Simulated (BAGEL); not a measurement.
**HF (hydrogen fluoride), step by step**

Wanted: a single-point energy (HF/aug-cc-pVDZ), then energy and forces (CASSCF(2,2)/aug-cc-pVDZ) of HF (hydrogen fluoride). 

Program for the calculation: BAGEL 1.2.2.

3 further runs of the same task are left out: 3 set aside as unsound or not needed.

## Step 1: Starting point

HF: 2 atoms, total charge 0, spin state singlet. SMILES: `F`. The shape is that of a PBE0-D4/def2-TZVP optimisation.

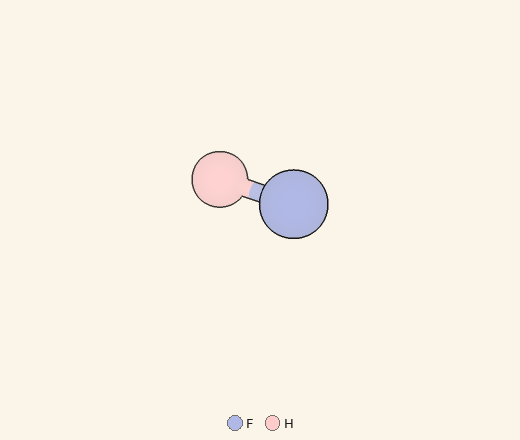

The structure, seen from a chosen angle (fluorine light blue, hydrogen pink).

## Step 2: A single-point energy at HF/aug-cc-pVDZ (density fitting with cc-pvtz-jkfit) (run 1)

Contents of job.json:

```json
{ "bagel" : [

{
  "title" : "molecule",
  "basis" : "aug-cc-pvdz.json",
  "df_basis" : "cc-pvtz-jkfit",
  "angstrom" : false,
  "geometry" : [
    { "atom" : "F", "xyz" : [ -0.73699319,  0.27325440, -0.37114221 ] },
    { "atom" : "H", "xyz" : [  0.73699319, -0.27325440,  0.37114221 ] }
  ]
},
{
  "title" : "hf"
},
{
  "title" : "print",
  "file" : "orbitals.molden",
  "orbitals" : true
}

]}
```

The basis set aug-cc-pVDZ is read from a file made from the Basis Set Exchange's data (not shown).

The run is started by

```
$ BAGEL_NUM_THREADS=1 BAGEL job.json > job.out
```

Output:

```text
* using 1 threads per process

  ===============================================================
  ===============================================================

  *** Geometry ***

  { "atom" : "F", "xyz" : [     -0.736993,      0.273254,     -0.371142 ] },
  { "atom" : "H", "xyz" : [      0.736993,     -0.273254,      0.371142 ] },

  Number of auxiliary basis functions:      109

  Since a DF basis is specified, we compute 2- and 3-index integrals:
    o Being stored without compression. Storage requirement is 0.001 GB

  Number of basis functions:       32
  Number of electrons      :       10

    * METHOD: MOLECULE                             0.01

  *** RHF ***

  === Nuclear Repulsion ===
     5.1769523041

      * DIIS with orbital gradients will be used.

  === RHF iteration (aug-cc-pvdz.json) ===
      0        -99.89169934          0.04056203           0.00
      1        -99.97462885          0.02925562           0.00
      2       -100.03298673          0.00179657           0.00
      3       -100.03332020          0.00040206           0.00
      4       -100.03333675          0.00006900           0.00
      5       -100.03333736          0.00001161           0.00
      6       -100.03333738          0.00000114           0.00
      7       -100.03333738          0.00000018           0.00
      8       -100.03333738          0.00000006           0.00
      9       -100.03333738          0.00000002           0.00
     10       -100.03333738          0.00000000           0.00
    * SCF iteration converged.

    * Permanent dipole moment:
           (   -0.646116,     0.239560,    -0.325377) a.u.

    * METHOD: HF                                   0.03

    * METHOD: PRINT                                0.00

  ===============================================================
```

Wall time 0.46 s (1 thread of Intel Xeon 6975P-C (Granite Rapids), shared host); peak memory 0.15 GiB.

## Step 3: Energy and gradient at CASSCF(2,2)/aug-cc-pVDZ (density fitting with cc-pvtz-jkfit) (run 2)

Contents of calc.json:

```json
{ "bagel": [

{
  "title": "molecule",
  "basis": "aug-cc-pvdz.json",
  "df_basis": "cc-pvtz-jkfit",
  "geometry": [
    { "atom": "F", "xyz": [ -0.73699319,  0.27325440, -0.37114221 ] },
    { "atom": "H", "xyz": [  0.73699319, -0.27325440,  0.37114221 ] }
  ]
},
{ "title": "hf" },
{
  "title": "force",
  "method": [
    {
      "title": "casscf",
      "nstate": 1,
      "nact": 2,
      "nclosed": 4,
      "active": [3, 7],
      "maxiter": 200,
      "natocc": "true"
    }
  ]
}

]}
```

The basis set aug-cc-pVDZ is read from a file made from the Basis Set Exchange's data (not shown).

The run is started by

```
$ BAGEL_NUM_THREADS=1 BAGEL calc.json > calc.out
```

Output:

```text
* using 1 threads per process

  ===============================================================
  ===============================================================

  *** Geometry ***

  { "atom" : "F", "xyz" : [     -0.736993,      0.273254,     -0.371142 ] },
  { "atom" : "H", "xyz" : [      0.736993,     -0.273254,      0.371142 ] },

  Number of auxiliary basis functions:      109

  Since a DF basis is specified, we compute 2- and 3-index integrals:
    o Being stored without compression. Storage requirement is 0.001 GB

  Number of basis functions:       32
  Number of electrons      :       10

    * METHOD: MOLECULE                             0.01

  *** RHF ***

  === Nuclear Repulsion ===
     5.1769523041

      * DIIS with orbital gradients will be used.

  === RHF iteration (aug-cc-pvdz.json) ===
      0        -99.89169934          0.04056203           0.00
      1        -99.97462885          0.02925562           0.00
      2       -100.03298673          0.00179657           0.00
      3       -100.03332020          0.00040206           0.00
      4       -100.03333675          0.00006900           0.00
      5       -100.03333736          0.00001161           0.00
      6       -100.03333738          0.00000114           0.00
      7       -100.03333738          0.00000018           0.00
      8       -100.03333738          0.00000006           0.00
      9       -100.03333738          0.00000002           0.00
     10       -100.03333738          0.00000000           0.00
    * SCF iteration converged.

    * Permanent dipole moment:
           (   -0.646116,     0.239560,    -0.325377) a.u.

    * METHOD: HF                                   0.03

  The gradients will be computed analytically.
  ---------------------------
      CASSCF calculation
  ---------------------------

    ==== Active orbitals : =====
         Orbital 3
         Orbital 7
    ============================

    * nstate   :      1
    * nclosed  :      4
    * nact     :      2
    * nvirt    :     26
  === CASSCF iteration (aug-cc-pvdz.json) ===

    * Using the second-order algorithm

      0  0      -100.03389342     5.34e-04      0.00

      1  0      -100.05119230     4.21e-03      0.01

      2  0      -100.05380040     3.08e-03      0.01

      3  0      -100.05643667     6.22e-04      0.01

      4  0      -100.05664243     4.15e-04      0.01

      5  0      -100.05665429     2.05e-04      0.01

      6  0      -100.05665523     8.43e-05      0.01

      7  0      -100.05665535     3.23e-05      0.01

      8  0      -100.05665536     1.21e-05      0.01

      9  0      -100.05665537     4.47e-06      0.01

     10  0      -100.05665537     1.65e-06      0.01

     11  0      -100.05665537     6.07e-07      0.01

     12  0      -100.05665537     2.23e-07      0.01

     13  0      -100.05665537     8.22e-08      0.01

     14  0      -100.05665537     3.02e-08      0.01

     15  0      -100.05665537     1.11e-08      0.01

     16  0      -100.05665537     4.07e-09      0.01

    * Second-order optimization converged. *

     guess   0:   closed 1.                   open ..

  === FCI iteration ===

      0  0      -100.03295143     1.17e-01      0.00
      1  0      -100.05656336     5.58e-03      0.00
      2  0 *    -100.05665537     3.36e-16      0.00

     * ci vector, state   0, <S^2> = 0.0000
       2.     0.9948983968
       .2    -0.1008820101

  * Nuclear energy gradient

    o Atom   0
        x         -0.0011181268
        y          0.0004145670
        z         -0.0005630772
    o Atom   1
        x          0.0011181268
        y         -0.0004145670
        z          0.0005630772
  * Gradient computed with                              0.02

    * METHOD: FORCE                                0.15

  ===============================================================
```

Run time: 0.59 s. Hardware: 1 thread of Intel Xeon 6975P-C (Granite Rapids), shared host; peak memory 0.15 GiB.

## Step 4: Results

| quantity | value |
| --- | --- |
| run 1, HF/aug-cc-pVDZ: total energy | -100.03334 Eh |
| run 1, HF/aug-cc-pVDZ: dipole moment | 1.94 D |
| run 1, HF/aug-cc-pVDZ: HOMO energy | -17.70 eV |
| run 1, HF/aug-cc-pVDZ: LUMO energy | 0.97 eV |
| run 1, HF/aug-cc-pVDZ: HOMO–LUMO gap | 18.67 eV |
| run 2, CASSCF(2,2)/aug-cc-pVDZ: total energy | -100.05666 Eh |
| run 2, CASSCF(2,2)/aug-cc-pVDZ: largest force on an atom | 0.068 eV/Å |
